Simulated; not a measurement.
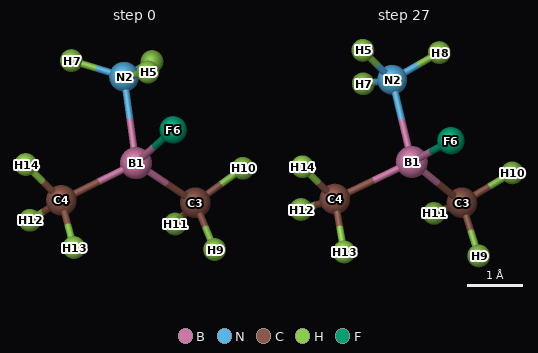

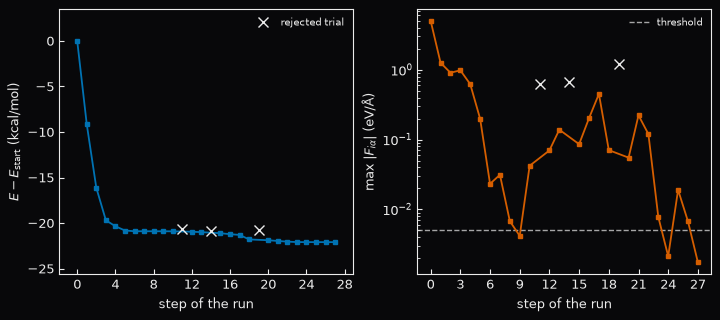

First and last geometry of a relaxation of C$_{2}$H$_{9}$BFN (started from a transition state, displaced along its imaginary mode), with the history of the run. Style: ball-and-stick. Shown at a tilt.

Computed with an electronic-structure code, RKS PBE0-D4/def2-TZVP.

The input:
```yaml
crystal:
  periodic: [false, false, false]
  atoms:
    - {symbol: B, position_ang: [-0.172344, 0.023611, 0.158290]}
    - {symbol: N, position_ang: [1.361356, -0.460554, 0.596469]}
    - {symbol: C, position_ang: [-0.933460, -1.098635, -0.647987]}
    - {symbol: C, position_ang: [-0.197391, 1.540131, -0.274462]}
    - {symbol: H, position_ang: [0.895631, -0.449190, 1.427072]}
    - {symbol: F, position_ang: [-0.516049, -0.100108, 1.707233]}
    - {symbol: H, position_ang: [2.085531, 0.233219, 0.449866]}
    - {symbol: H, position_ang: [1.651429, -1.358649, 0.226628]}
    - {symbol: H, position_ang: [-2.002038, -0.878378, -0.563355]}
    - {symbol: H, position_ang: [-0.775942, -2.103807, -0.237739]}
    - {symbol: H, position_ang: [-0.697714, -1.132827, -1.718824]}
    - {symbol: H, position_ang: [0.118798, 1.719655, -1.308042]}
    - {symbol: H, position_ang: [-1.229008, 1.886467, -0.192770]}
    - {symbol: H, position_ang: [0.411101, 2.179165, 0.377523]}
basis:
  gaussian: {orbitals: def2-TZVP}
hamiltonian: {xc: pbe0, dispersion: d4}
relax: {f_tol: 0.005, max_steps: 200}
```

Question: Did the run converge, and what did it change?

Answer: It converged. The atom that moves furthest after the best rigid fit is H5 (1.08 Å). By element the largest moves are H 1.08 Å, F 0.26 Å, B 0.22 Å, C 0.16 Å, N 0.06 Å. Near-neighbour distances that change, for instance: B1–F6 1.591 → 1.411 Å, N2–H5 0.952 → 1.016 Å, B1–C3 1.578 → 1.605 Å, B1–N2 1.667 → 1.683 Å. Among the angles between lasting bonds that change: B1–N2–H5 77.0° → 109.3°, N2–B1–F6 85.4° → 100.4°, H5–N2–H8 118.0° → 108.3°. Among other motions, groups turn about B1–N2 by about 60°. The energy falls by 22.1 kcal/mol in 24 accepted moves (27 points after the start). Largest force component: 5 eV/Å at the start, 0.0017 eV/Å at the end. The line search rejected the trial steps at points 11, 14, 19 of the run, counted from 0. The forces were under the threshold at step 9 (counted from 0), but the run went on from there.

Run time: the PBE0-D4/def2-TZVP run behind this (14 atoms in its input) took 1.7 min of wall time on 8 threads (processor not recorded). The program was a development build.
